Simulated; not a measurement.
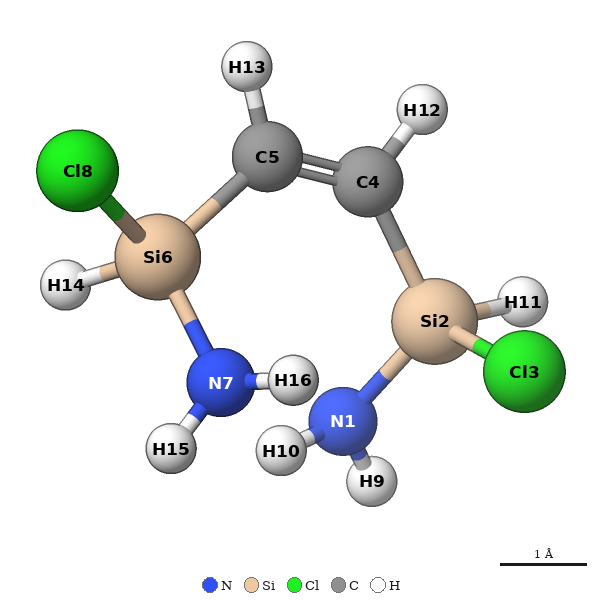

Atoms carry their numbers in the input. The geometry was computed by an optimisation with PBE0-D4/def2-TZVP.

Give these bond angles: N1–Si2–Cl3, Si2–N1–H9, Si2–C4–H12, Cl3–Si2–C4, Cl3–Si2–H11, C5–C4–H12, C5–Si6–N7, C5–Si6–H14, Si6–N7–H15, Si6–N7–H16, N7–Si6–Cl8, Cl8–Si6–H14.

| angle | degrees |
| --- | --- |
| N1–Si2–Cl3 | 114.3 |
| Si2–N1–H9 | 119.5 |
| Si2–C4–H12 | 112.0 |
| Cl3–Si2–C4 | 105.4 |
| Cl3–Si2–H11 | 105.4 |
| C5–C4–H12 | 116.5 |
| C5–Si6–N7 | 109.8 |
| C5–Si6–H14 | 114.9 |
| Si6–N7–H15 | 119.0 |
| Si6–N7–H16 | 119.2 |
| N7–Si6–Cl8 | 114.3 |
| Cl8–Si6–H14 | 105.1 |

The PBE0-D4/def2-TZVP relaxation behind this needed 2.6 min of wall time on one NVIDIA H100 GPU, with 3 threads (processor not recorded). Shared GPU; development build.
